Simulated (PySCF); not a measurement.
C2H7PSi

The calculation's input:

```
{"job": {"kind": "nmr", "xc": "PBE0", "basis": "pcSseg-1"}, "charge": 0, "multiplicity": 1}
Si     1.517386    -0.110096     0.224344
C     -0.331539    -0.127621     0.605261
C     -1.338213    -0.415326    -0.472787
P     -1.430669     1.302549     0.180241
H      2.201484     0.726198     1.209541
H      1.998471    -1.492635     0.283469
H      1.713123     0.424600    -1.125944
H     -0.592872    -0.547240     1.574146
H     -0.981993    -0.542394    -1.486319
H     -2.167226    -1.067254    -0.224859
H     -0.582529     1.851890    -0.793056
```

Run with:

```sh
OMP_NUM_THREADS=1 python probes_run.py task.json out
```

Geometry: GFN2-xTB.

All numbers below come from PBE0/pcSseg-1, SCF density, gas phase, non-relativistic (PySCF 2.14.0).

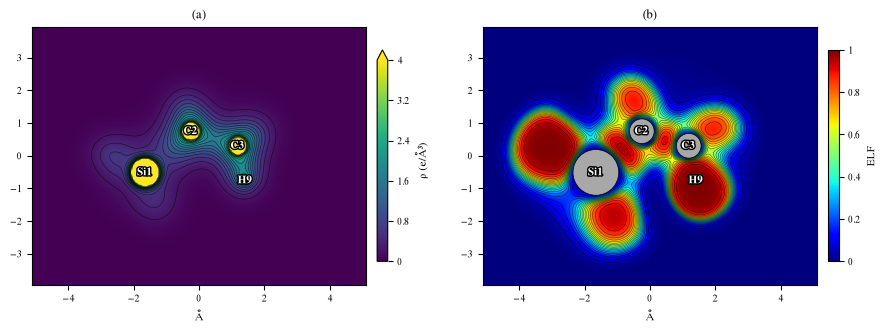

Figure 1. (a) total electron density; (b) ELF on the plane of atoms Si1, C2 and C3. Grey discs cover the atomic cores in the ELF map.

Read the bonding off the picture.

Answer. The plane passes through Si, C and H nuclei.
C–C (1.50 Å): ρ is about 1.6 e/Å³ halfway; the ELF peaks at about 0.90 between the atoms: a shared electron pair.
C–Si (1.89 Å): the density is about 0.91 e/Å³ at the midpoint; the ELF peaks at about 0.95 between the atoms: a shared electron pair.
C–H (1.08 Å): ρ is about 2 e/Å³ halfway; the ELF climbs to about 1 towards the hydrogen, as it does in any bond to H: a covalent bond by its length.

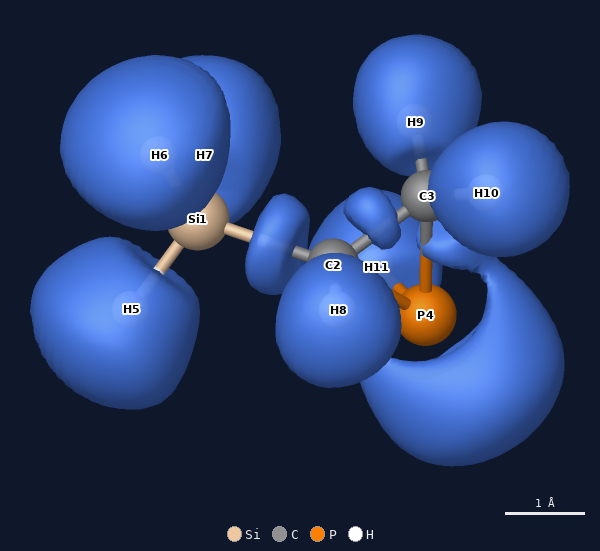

Figure 2. Isosurface of the ELF at 0.8 (blue), seen from one side. Core shells and regions of very low density are left out.

Describe the localisation domains.

Answer. The ELF exceeds this value in one region between bonded C–C atoms (shared pairs), one region between bonded C–Si atoms (shared pairs), seven regions around hydrogen nuclei and one region on P in which the atom's valence shell and bonds are merged. Along the contacts the grid gives the following. C–P (1.84 Å): the ELF peaks at about 0.85 between the atoms; a covalent bond.

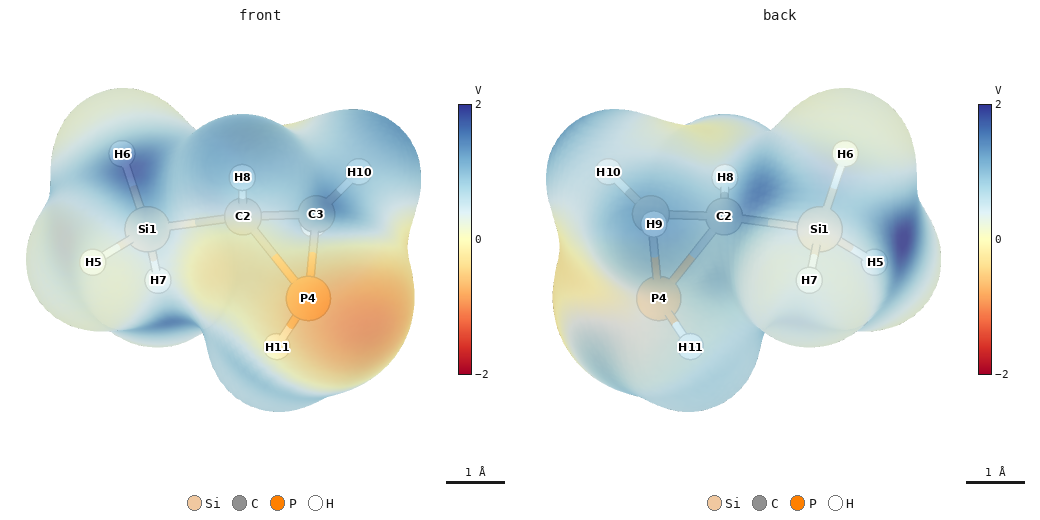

Figure 3. The electrostatic potential painted on the density surface at 0.004 e/bohr³, seen from the front and from behind; the colour scale runs from red (negative) to blue (positive).

Where is the surface potential most negative and most positive?

Answer. The most negative region (about −0.9 V) lies over P4, the most positive (about +1.8 V) over Si1.

Run time: the PBE0/pcSseg-1 NMR shielding run behind this (11 atoms in its input) took 14 s of wall time on one thread (processor not recorded).
